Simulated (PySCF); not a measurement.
Run report: CH$_{3}$, single-point calculation

The run: single-point calculation of CH$_{3}$, multiplicity 4, SMILES [CH3]. Method and program: M06-2X/cc-pVTZ, UKS (PySCF 2.14.0).

The geometry is that of the parent species in another charge or spin state. The geometry comes from this level: PBE0-D4/def2-TZVP.

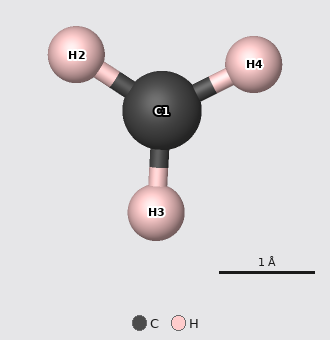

**Figure 1.** The structure (ball-and-stick view, seen on its broad side; atoms are numbered from 1 in the order of the input).

Input (calc.py):
```python
from pyscf import gto, dft

system = gto.Mole()
system.atom = '''
C      0.000000     0.000000     0.000000
H      0.091200     0.901900     0.587200
H     -0.883200    -0.167600    -0.598700
H      0.792000    -0.734300     0.011400
'''
system.verbose = 3
system.max_memory = 1860
system.basis = 'cc-pvtz'
system.spin = 3
system.build()

myscf = dft.UKS(system, xc='m06-2x')
myscf.grids.level = 5
myscf.conv_tol = 1e-10
myscf.kernel()
if not myscf.converged:
    myscf = myscf.newton().run(myscf.mo_coeff, myscf.mo_occ)

etot = myscf.e_tot
print(f'total energy: {etot:.8f} hartree')
```

Launch command:
```bash
OMP_NUM_THREADS=1 python calc.py
```

Log:
```
WARN: HOMO 0.0581820973484497 >= LUMO -0.466578935602758

WARN: HOMO -0.114011279598747 >= LUMO -0.419617504488331

WARN: HOMO -0.0949836563031479 >= LUMO -0.357697944033637

WARN: HOMO -0.0935993433594078 >= LUMO -0.348699487775233

WARN: HOMO -0.0924880519454661 >= LUMO -0.346786191327432

WARN: HOMO -0.0919154920119283 >= LUMO -0.345611294854619

WARN: HOMO -0.0914952689240955 >= LUMO -0.344347365465689

WARN: HOMO -0.091411504004574 >= LUMO -0.343922195041845

WARN: HOMO -0.0913085592738501 >= LUMO -0.34369531033169

WARN: HOMO -0.0911031893895693 >= LUMO -0.343301933382358

WARN: HOMO -0.0906618881804668 >= LUMO -0.342523007018215

WARN: HOMO -0.0901400431132409 >= LUMO -0.342242088932657

WARN: HOMO -0.0898063316554598 >= LUMO -0.337752599292978

WARN: HOMO -0.0899541393846039 >= LUMO -0.33674691972627

WARN: HOMO -0.0898732407430316 >= LUMO -0.337160237279365

WARN: HOMO -0.0895205646352277 >= LUMO -0.338611540359899

WARN: HOMO -0.0892860662549033 >= LUMO -0.337383923278775

WARN: HOMO -0.0887492830848444 >= LUMO -0.339591186643458

WARN: HOMO -0.0883797663657475 >= LUMO -0.340747070437155

WARN: HOMO -0.0883608644046756 >= LUMO -0.340682725803957

WARN: HOMO -0.0883982958855061 >= LUMO -0.340791775437175

WARN: HOMO -0.0884015442084021 >= LUMO -0.340798530597889

WARN: HOMO -0.0884045025639093 >= LUMO -0.340804584666612

WARN: HOMO -0.0884181191230233 >= LUMO -0.340830313486656

WARN: HOMO -0.0884157161280683 >= LUMO -0.340827791414672

WARN: HOMO -0.0884172009771635 >= LUMO -0.340830152683944

WARN: HOMO -0.0884172632933975 >= LUMO -0.340830189000229

WARN: HOMO -0.0884172600378186 >= LUMO -0.340830101085006

converged SCF energy = -39.4073204028285  <S^2> = 3.7542957  2S+1 = 4.0021473
total energy: -39.40732040 hartree
```

Summary:

```json
{"quantity": "outcome", "value": "converged"}
{"quantity": "total energy", "value": "−39.407320 hartree"}
{"quantity": "basis functions", "value": "72"}
{"quantity": "⟨S²⟩", "value": "3.754"}
{"quantity": "dipole moment", "value": "1.58 D"}
{"quantity": "hardware", "value": "1 thread of Arm Neoverse V2, 24 GiB of memory available, shared host"}
{"quantity": "wall time", "value": "39 s"}
{"quantity": "peak memory", "value": "0.39 GiB"}
```
